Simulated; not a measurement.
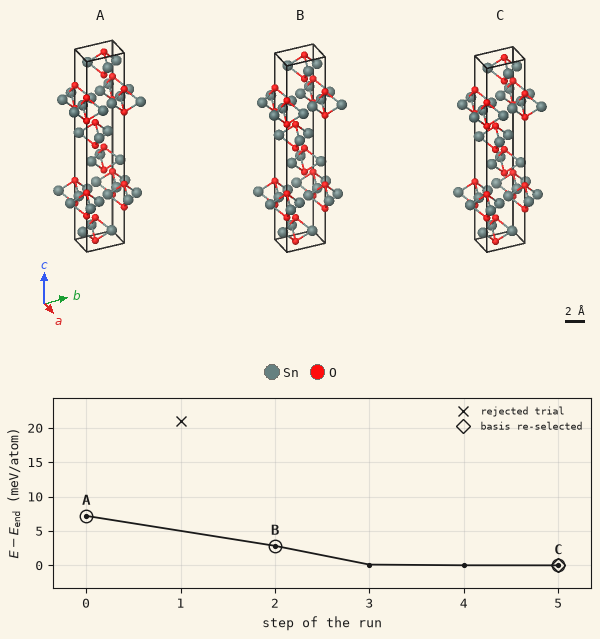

Frames of a relaxation of solid Sn3O2 (built on the corundum_167 type) (coarse preliminary run), marked on the history of the run. A ball-and-stick model of the conventional cell (3 times the calculation's cell), seen slightly off an axis. Lengths and directions refer to the drawn axes.

Case: anti-corundum type (R-3c, No. 167).

Theory: DFT PBE, scalar-relativistic, plane waves, PAW.

The input:
```yaml
crystal:
  lattice:
    - [2.8128468912, 1.6239979098, 7.1527758278]
    - [-2.8128468912, 1.6239979098, 7.1527758278]
    - [0.0, -3.2479958197, 7.1527758278]
  atoms:
    - { symbol: Sn, position: [0.5828122048, 0.9171877952, 0.25] }
    - { symbol: Sn, position: [0.25, 0.5828122048, 0.9171877952] }
    - { symbol: Sn, position: [0.9171877952, 0.25, 0.5828122048] }
    - { symbol: Sn, position: [0.4171877952, 0.0828122048, 0.75] }
    - { symbol: Sn, position: [0.75, 0.4171877952, 0.0828122048] }
    - { symbol: Sn, position: [0.0828122048, 0.75, 0.4171877952] }
    - { symbol: O, position: [0.3104957645, 0.3104957645, 0.3104957645] }
    - { symbol: O, position: [0.1895042355, 0.1895042355, 0.1895042355] }
    - { symbol: O, position: [0.6895042355, 0.6895042355, 0.6895042355] }
    - { symbol: O, position: [0.8104957645, 0.8104957645, 0.8104957645] }
basis:
  ecutwfc: 420
kpoints:
  mp_grid: { grid: [6, 6, 6] }
hamiltonian:
  xc: pbe
scf:
  occupations: { method: gaussian, width: 0.1 }
  lower_state_search: "off"
output:
  forces: true
  stress: true
  eigenvalues: true
relax:
  adjacent_minimum: "off"
  f_tol: 0.04
  max_steps: 70
  cell: { stress_tol: 0.4 }
```

Command:
```bash
dft run input.yaml --threads 1 --pin off --max-ram 2560MiB --backend cpu --events-out ev --progress --plain --runs-dir out
```

What happens along the run?

Answer. The largest moves relative to the cell, 0.076 Å, are those of O7, O8, O9 and O10. O7 goes along +c. Largest moves by element: O 0.076 Å, Sn 0.010 Å. The volume changes by −0.7 %, with a = b 5.626 → 5.706 Å (+1.4 %), c 21.458 → 20.724 Å (−3.4 %). Some distances before and after: Sn1–O7 2.278 → 2.310 Å. The space group stays R-3c (No. 167). Over 3 accepted moves (5 points after the start) the energy falls by 7.2 meV per atom. The largest force component goes from 0.24 to 0.016 eV/Å. Pressure: 0.94 GPa at the start and −0.04 GPa at the end. The line search rejected the trial step at point 1 of the run, counted from 0. At 1 point the geometry stayed and the basis and grid were re-selected for the new cell (energy shift of less than 0.05 meV per atom at most each time). Cost: 2.7 min on 1 thread of Intel(R) Xeon(R) Platinum 8375C CPU @ 2.90GHz (Ice Lake) (shared host), peak memory 0.72 GiB. Energy changes below include the shifts from bases selected anew. From step 0 to 2: O atoms move most (0.07 Å), volume +1.4 %, energy −4.4 meV per atom. From step 2 to 5: volume −2.0 %, energy −2.8 meV per atom.

| step | E − E(0), meV/atom | largest force component, eV/Å | pressure, GPa | volume, Å³/atom | note |
| --- | --- | --- | --- | --- | --- |
| 0 | 0.00 | 0.2412 | 0.94 | 19.605 |  |
| 1 | 13.83 | 0.4991 | -0.68 | 20.540 | rejected |
| 2 | -4.36 | 0.1570 | -1.41 | 19.870 |  |
| 3 | -7.09 | 0.0722 | 0.23 | 19.408 |  |
| 4 | -7.19 | 0.0168 | -0.04 | 19.475 |  |
| 5 | -7.20 | 0.0157 | -0.04 | 19.475 | same geometry, new basis |
